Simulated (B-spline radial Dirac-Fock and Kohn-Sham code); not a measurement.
The ion Bk³⁺ ([Rn] 5f8), inside a Watson sphere of charge −3 and radius 2.7 Å that stands in for a crystal. The calculation used Dirac–Fock ΔSCF energies in intermediate coupling of the two holes, Coulomb rates, valence shells as spectators (a radial B-spline solver).

Before looking at the plot, say what to expect. Its caption: The Auger multiplet of an M4 hole with both final holes in N45, lines labelled by the leading pair of holes and J, broadened by 2.0 eV full width. Kinetic energies count from the vacuum level; very weak lines are left out. Lines are named by their largest jj component, which in light atoms can differ from the customary names.

The strongest line is M4-N4N5 J=4 at 2.4293 keV (29 % of the multiplet), followed by M4-N4N4 J=2 at 2.3778 keV (26 %), M4-N4N5 J=3 at 2.4374 keV (14 %), M4-N4N5 J=2 at 2.4323 keV (13 %). The lines shown span 2.365 keV to 2.488 keV.

The computed plot:

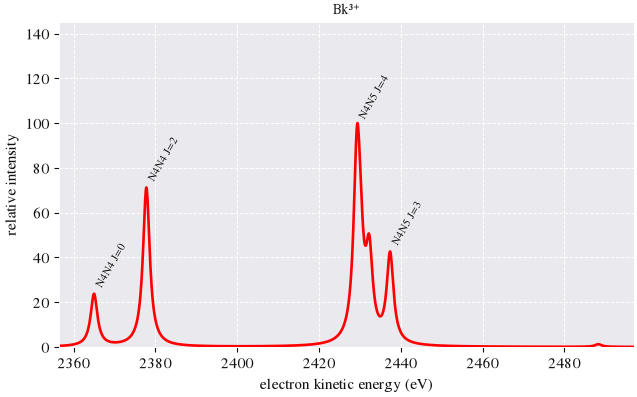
